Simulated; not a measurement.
# Calculations on C$_{2}$H$_{4}$BBr

### Relaxation

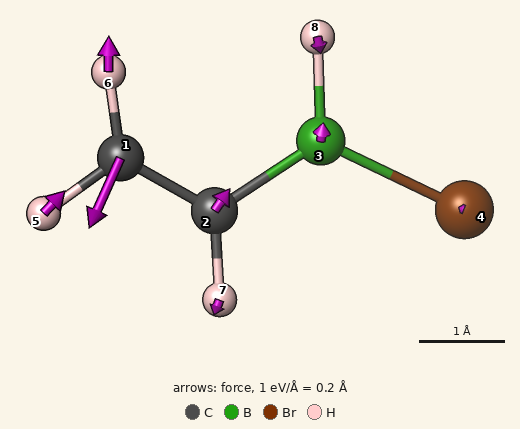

Starting geometry of C2H4BBr with the computed forces as purple arrows. Style: ball-and-stick. Shown at a tilt.

The run was meant to prepare an end point of a later path (torsion) calculation, from a guessed geometry; whether the relaxed structure still is that end point isn't judged here.

Method: RHF/def2-SVP. Set-up: no spin polarisation; force threshold 0.015 eV/Å; at most 40 steps.

Question: What follows when this structure is relaxed?

Answer: It isn't relaxed: the largest force vector, on C1, is 4.65 eV/Å. The final displacements follow the starting forces only in part (cosine between the two patterns 0.69). After 5 geometry steps the energy has fallen by 5.21 kcal/mol. Largest force component: 3.7 eV/Å at the start, 0.015 eV/Å at the end. The largest move after the best rigid fit is that of C1, 0.059 Å. Largest moves by element: C 0.059 Å, B 0.047 Å, Br 0.039 Å, H 0.037 Å. Some distances before and after: C1–H5 1.146 → 1.084 Å, C1–H6 1.033 → 1.085 Å, B3–H8 1.240 → 1.194 Å, C2–H7 1.061 → 1.085 Å. Bond angles that change, for instance: C2–C1–H5 116.3° → 122.2°, C2–C1–H6 127.4° → 121.7°, C1–C2–H7 122.3° → 118.7°.

### Relaxation

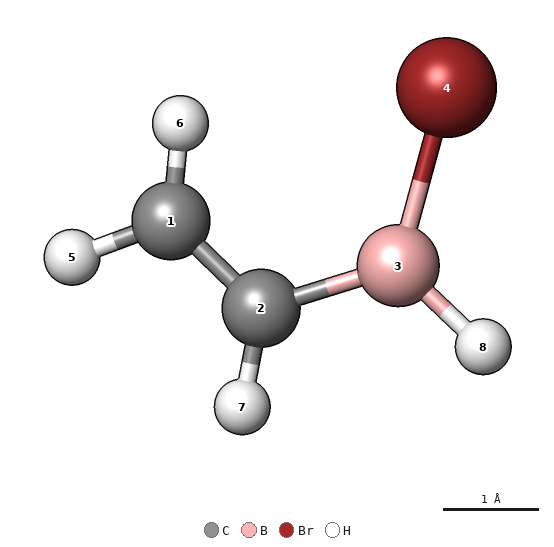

Starting structure of C$_{2}$H$_{4}$BBr. A ball-and-stick model, seen at a tilt.

The run was meant to prepare an end point of a later path (torsion) calculation, from a guessed geometry; whether the relaxed structure still is that end point isn't judged here.

Theory: RHF/def2-SVP.

Input file:
```yaml
crystal:
  periodic: [false, false, false]
  atoms:
    - { symbol: C, position_ang: [0.2842, 1.0094, -0.7882] }
    - { symbol: C, position_ang: [-0.4358, 0.2725, 0.0525] }
    - { symbol: B, position_ang: [0.1363, -1.0752, 0.5551] }
    - { symbol: Br, position_ang: [1.8469, -1.78316, -0.05075] }
    - { symbol: H, position_ang: [-0.2032, 1.9784, -1.1581] }
    - { symbol: H, position_ang: [1.2202, 0.7937, -1.1684] }
    - { symbol: H, position_ang: [-1.3872, 0.5821, 0.4053] }
    - { symbol: H, position_ang: [-0.55437, -1.78555, 1.30126] }
basis:
  gaussian: { orbitals: def2-SVP }
hamiltonian:
  xc: hf
relax:
  f_tol: 0.015
  max_steps: 40
```

Run as
```bash
dft run input.yaml --threads 1 --pin off --max-ram 2048MiB --backend cpu --events-out ev --progress --plain --runs-dir out
```

Q: What does the optimiser find from here?

A: The energy falls by 24.2 kJ/mol in 6 geometry steps. Largest force component: 3.9 eV/Å at the start, 0.0091 eV/Å at the end. The largest moves after the best rigid fit, 0.074 Å, are those of C1 and Br4. By element the largest moves are Br 0.074 Å, C 0.074 Å, H 0.049 Å, B 0.038 Å. Among the contacts that change: C1–H5 1.146 → 1.084 Å, C1–H6 1.033 → 1.083 Å, B3–H8 1.240 → 1.193 Å, C2–H7 1.061 → 1.086 Å. Bond angles that change, for instance: C1–C2–B3 119.2° → 124.9°, C2–C1–H5 116.3° → 121.9°, C2–C1–H6 127.4° → 121.8°.

The structure at the end:

```xyz
8

C     0.2358    1.0622   -0.8060
C    -0.4130    0.2595    0.0370
B     0.1164   -1.1074    0.5488
Br    1.8333   -1.8247    0.0093
H    -0.1821    2.0075   -1.1336
H     1.2101    0.8044   -1.2033
H    -1.3873    0.5815    0.3938
H    -0.5061   -1.7907    1.3029
```

After the run, drawn alike:

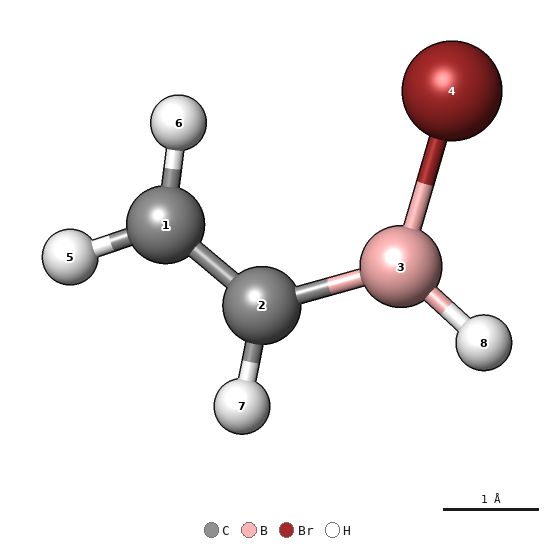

### Path

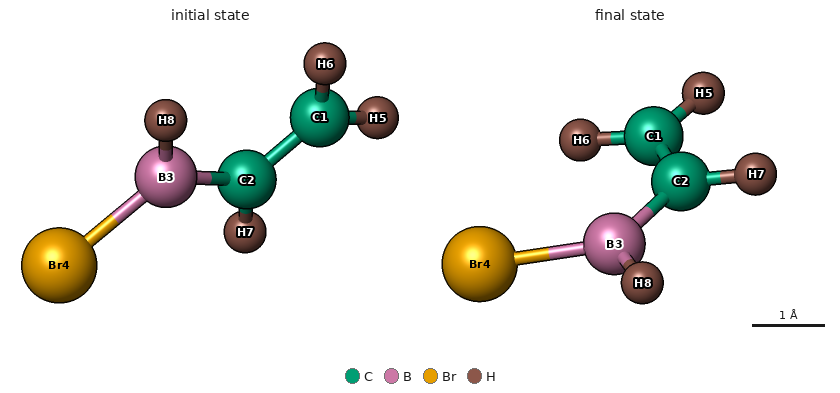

The two relaxed end points of a path for C₂H₄BBr. A ball-and-stick model, seen from a free direction.

All numbers below come from an electronic-structure code, RHF/def2-SVP.

Input
```yaml
crystal:
  periodic: [false, false, false]
  atoms:
    - { symbol: C, position_ang: [0.234775, 1.041215, -0.791225] }
    - { symbol: C, position_ang: [-0.435108, 0.265687, 0.062561] }
    - { symbol: B, position_ang: [0.180015, -1.062434, 0.565716] }
    - { symbol: Br, position_ang: [-0.773457, -2.185219, 1.81558] }
    - { symbol: H, position_ang: [-0.169417, 1.976984, -1.161291] }
    - { symbol: H, position_ang: [1.218517, 0.769042, -1.157813] }
    - { symbol: H, position_ang: [-1.416827, 0.584743, 0.397443] }
    - { symbol: H, position_ang: [1.253702, -1.447018, 0.213328] }
basis:
  gaussian: { orbitals: def2-SVP }
hamiltonian:
  xc: hf
neb:
  order_check: false
  images: 7
  f_tol: 0.03
  max_iterations: 60
  initial_path: idpp
  final_atoms:
    - { symbol: C, position_ang: [0.32366822, 0.96332016, -0.77867599] }
    - { symbol: C, position_ang: [-0.49515305, 0.31759475, 0.05105725] }
    - { symbol: B, position_ang: [-0.17670333, -1.03741703, 0.73909917] }
    - { symbol: Br, position_ang: [1.49798852, -1.97259517, 0.46708406] }
    - { symbol: H, position_ang: [0.04945266, 1.90820748, -1.2343973] }
    - { symbol: H, position_ang: [1.30006028, 0.57128458, -1.03628824] }
    - { symbol: H, position_ang: [-1.46022659, 0.7691057, 0.26302813] }
    - { symbol: H, position_ang: [-0.94688671, -1.57650048, 1.47339193] }
```

Command:
```bash
dft run input.yaml --threads 1 --pin off --max-ram 2048MiB --backend cpu --events-out ev --progress --plain --runs-dir out
```

Question: What barrier does the band find between them, and by what path?

Answer: The energy climbs by 30.3 kJ/mol to image 4 and then falls by 25.4 kJ/mol, so the end point sits at +4.9 kJ/mol. The motion is a rotation about the C2–B3 bond by about 180°. No bond forms or breaks between the ends. Bond angles that change up to the highest image, for instance: C1–C2–B3 120.5° → 126.0°, B3–C2–H7 120.8° → 115.8°. The band converged in 7 iterations, with a climbing image at the top. At the top, the vibrational analysis gives one imaginary mode (176i cm⁻¹), as a transition state must have.

Energies of the converged images:

| image | path (Å) | E (kJ/mol) |
| --- | --- | --- |
| 0 | 0.00 | 0.0 |
| 1 | 0.58 | 3.6 |
| 2 | 1.16 | 13.7 |
| 3 | 1.73 | 25.3 |
| 4 | 2.31 | 30.3 |
| 5 | 2.88 | 26.0 |
| 6 | 3.44 | 16.2 |
| 7 | 4.00 | 7.8 |
| 8 | 4.57 | 4.9 |

The geometry at the top of the path:

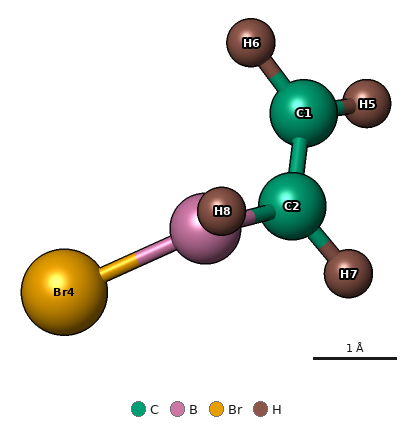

Time and hardware: 4 timed runs behind this took 15 s to 1.7 min of wall time each, on one thread of Arm Neoverse V1. The hosts were shared with other jobs. The program was a development build.
